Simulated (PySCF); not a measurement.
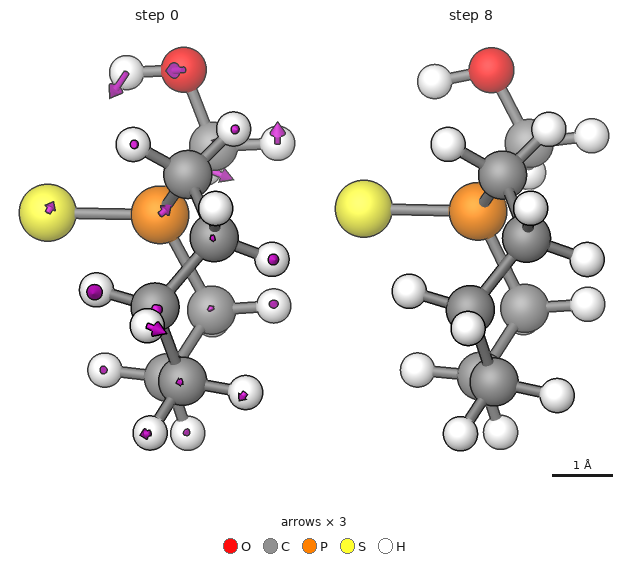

The structure of C7H15OPS before (left) and after (right) a relaxation, at one scale. The purple arrows give the displacements, magnified 3 times.

Style: ball-and-stick. Shown from a free direction.

The start comes from GFN2-xTB. Its atoms were then displaced at random by about 0.01 Å.

These are results of PBE0-D3(BJ)/def2-SVP geometry optimisation, gas phase (PySCF), not measurements. 

What changed between the two?

The atom that moves furthest after the best rigid fit is an H atom (0.20 Å). Largest moves by element: H 0.20 Å, O 0.16 Å, P 0.10 Å, C 0.09 Å, S 0.08 Å. Near-neighbour distances that change, for instance: C–P 1.884 → 1.848 Å, P–S 1.937 → 1.967 Å, C–H 1.080 → 1.110 Å, C–H 1.128 → 1.101 Å. Among the angles between lasting bonds that change: H–C–H 111.0° → 105.2°, C–C–C 111.2° → 115.5°, C–P–C 102.8° → 105.8°. After 8 geometry steps the energy has fallen by 0.203 eV. Cost: 5.1 min on 1 thread of Arm Neoverse V1, with other jobs on the host.
